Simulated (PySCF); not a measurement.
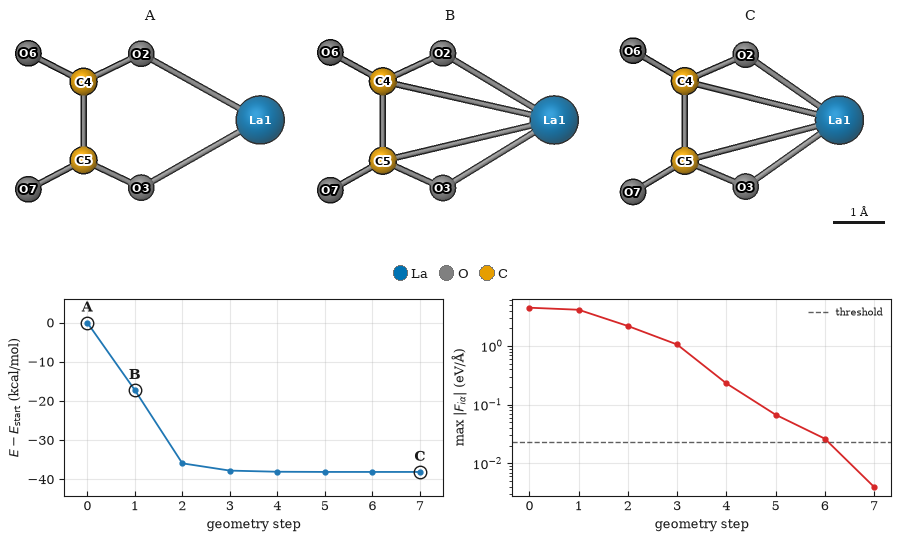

Frames of a relaxation of LaC$_{2}$O$_{4}$, marked on the history of the run. A ball-and-stick model, seen face on.

Method: PySCF, RKS PBE0, La lcecp-0-SVP with ECP47, O def2-SVP, C def2-SVP; non-relativistic Hamiltonian with scalar-relativistic core potentials; density fitting. (symmetry kept (C2v))

> Describe the path.

Over 7 geometry steps the energy falls by 38.1 kcal/mol. Largest force component: 4.5 eV/Å at the start, 0.004 eV/Å at the end. The largest move after the best rigid fit is that of La1, 0.41 Å. By element the largest moves are La 0.41 Å, O 0.11 Å, C 0.03 Å. Among the contacts that change: La1–O2 2.720 → 2.283 Å, La1–C4 3.608 → 3.183 Å, O2–C4 1.275 → 1.318 Å, C4–O6 1.239 → 1.201 Å. Among the angles between lasting bonds that change: O2–La1–O3 58.5° → 70.0°, La1–O3–C5 125.2° → 121.9°, C4–C5–O7 117.4° → 120.6°. From step 0 to 1: La1 moves most (0.12 Å), energy −17.2 kcal/mol. From step 1 to 7: La1 moves most (0.30 Å), energy −20.9 kcal/mol.

| step | E − E(0), kcal/mol | largest force component, eV/Å |
| --- | --- | --- |
| 0 | 0.00 | 4.4896 |
| 1 | -17.22 | 4.1433 |
| 2 | -35.92 | 2.1917 |
| 3 | -37.78 | 1.0613 |
| 4 | -38.07 | 0.2314 |
| 5 | -38.11 | 0.0677 |
| 6 | -38.12 | 0.0264 |
| 7 | -38.12 | 0.0040 |

Cost: the PySCF run behind this (7 atoms in its input) took 41 s on 2 threads of Arm Neoverse V1. The host was shared with other jobs.
